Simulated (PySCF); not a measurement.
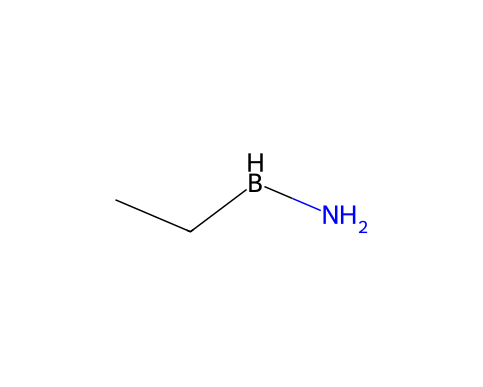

Structural formula above. Computed geometry: PBE0-D3(BJ)/def2-SVP optimisation. No frequency run is at hand to confirm it as a minimum.

What does the molecule look like in three dimensions?

The molecule is C₂H₈BN. SMILES: `CCBN`. It has no ring. Among its groups: B–H bond. The point group is C1. Coordination: 2 C tetrahedral; 1 B trigonal planar; 1 N trigonal planar.

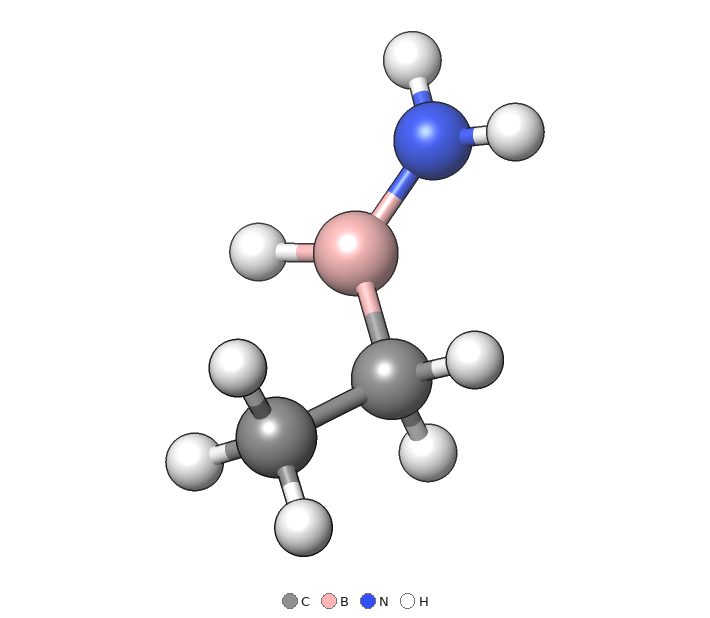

The PBE0-D3(BJ)/def2-SVP geometry optimisation behind this (12 atoms in its input) needed 19 s of wall time on one thread (processor not recorded).
